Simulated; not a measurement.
**Run report: WS, single-point calculation (part 1 of 3)**

The run: single-point calculation of WS (Pm-3m, 2 atoms in the cell). Method and program: DFT PBE+U, scalar-relativistic, plane waves, PAW, Ueff = 6.2 eV on W d.

The structure was built on a prototype by a generator; it need not be a known phase. The run did not end well. It belongs to a series of runs on one base structure; here: volume fm: 0.96 V/V0. Figures and captions count atoms from 1; the log counts them from 0 in places.

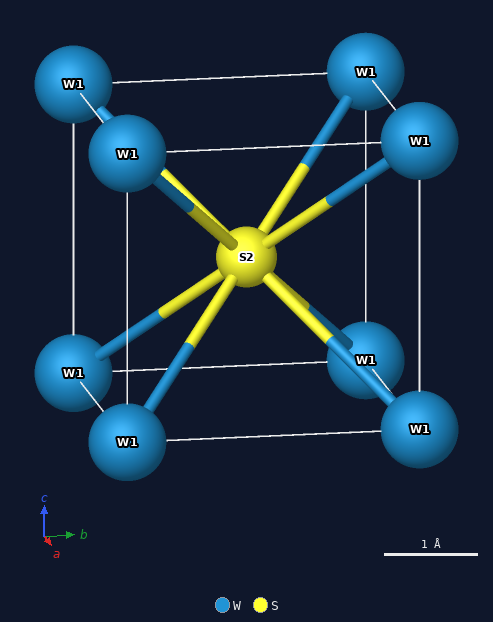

Figure 1. The input geometry (ball-and-stick view of the cell of the calculation, seen slightly off an axis; atoms are numbered from 1 in the order of the input). An atom can appear more than once, as a periodic image.

### Input
```yaml
crystal:
  lattice:
    - [3.1966476151, 0.0, 0.0]
    - [0.0, 3.1966476151, 0.0]
    - [0.0, 0.0, 3.1966476151]
  atoms:
    - { symbol: W, position: [0.0, 0.0, 0.0], spin: 2.5 }
    - { symbol: S, position: [0.5, 0.5, 0.5] }
basis:
  ecutwfc: 420
kpoints:
  mp_grid: { grid: [12, 12, 12] }
hamiltonian:
  xc: pbe
  hubbard: { sites: [{ species: W, l: d, u_eff: 6.2 }] }
scf:
  occupations: { method: gaussian, width: 0.02 }
output:
  forces: true
  stress: true
  eigenvalues: true
  populations: true
magnetization:
  spin_polarized: true
```

Run as:
```bash
dft run input.yaml --threads 1 --pin off --max-ram 2560MiB --backend cpu --events-out ev --progress --plain --runs-dir out
```

### Log
```
W: projections on atomic orbitals take those of the free atom [Kr 4d10 4f14] 5s2 5p6 5d4 6s2, of charge +0.00 (hamiltonian.pseudopotentials.projection_atoms); the dataset's partial waves leave at most 6.5e-5 of an orbital's norm unspanned inside its sphere
S: projections on atomic orbitals take those of the free atom [Ne] 3s2 3p4, of charge +0.00 (hamiltonian.pseudopotentials.projection_atoms); the dataset's partial waves leave at most 1.6e-7 of an orbital's norm unspanned inside its sphere
Engine: dft, x86_64-unknown-linux-gnu
Pseudopotentials: kind: paw
Pseudopotential: W, paw, valence charge 14, recommended cutoff 420 eV (normal), W.paw
Pseudopotential: S, paw, valence charge 6, recommended cutoff 420 eV (normal), S.paw
Functional definition: PBE
  parameter kappa = 0.804
  parameter beta = 0.06672455060314922
  exchange = pbe_x(kappa = kappa, mu = beta*pi^2/3)
  correlation = pbe_c(beta = beta)
Crystal: 2 atoms, lattice volume = 32.665 Å³
Basis set: ecut = 420 eV, 619 PW (Γ), exchange–correlation on 48×48×48 points (8 copies of the dense FFT grid, shifted against one another)
Bands: 16, of which v1, the nominal top of the filled ones, is band 10 counted from 1 (9 counted from 0)
Symmetry: 48 space group operations
Space group: Pm-3m (ITA 221), of the structure as read, at distance tolerance 3.2e-5 Å
Magnetic group: BNS 221.92 (UNI 1594), of the structure as read, at distance tolerance 3.2e-5 Å
k-points: 84 of 1728
Non-local potential: W, projectors of the file, l = 0: 3, l = 1: 2, l = 2: 2, l = 3: 1
Non-local potential: S, projectors of the file, l = 0: 2, l = 1: 2, l = 2: 2
PAW form: soft (Blöchl's): semilocal exchange-correlation on the pseudo side does not see the compensation charge
PAW one-centre angular grid: W, 590 points (default); XC on 64 Gauss nodes
PAW one-centre angular grid: S, 110 points (default); XC on 64 Gauss nodes
Initial density: superposition of atomic densities (chi_scale 0.1, normalization cell)
Starting moments: Σ|m| = 2.5 μB on 1 of 2 sites
Initial wavefunctions: pseudopotential atomic-orbital guess
Functional: x = pbe(κ = 0.804, μ = 0.2195149727645171), c = pbe(β = 0.06672455060314922)
iter 1 solved again at ethr=1.71e-3 eV; its pass at ethr=3.10e-3 eV (dr2=3.43e-1 eV) is discarded
```

Cost: the PBE+U single point behind this (2 atoms in its input) was stopped at its time limit after 2.7 min of wall time on one thread of AMD EPYC (Zen 3), with a peak memory of 0.78 GiB. The host was shared with other jobs. The program was a development build.
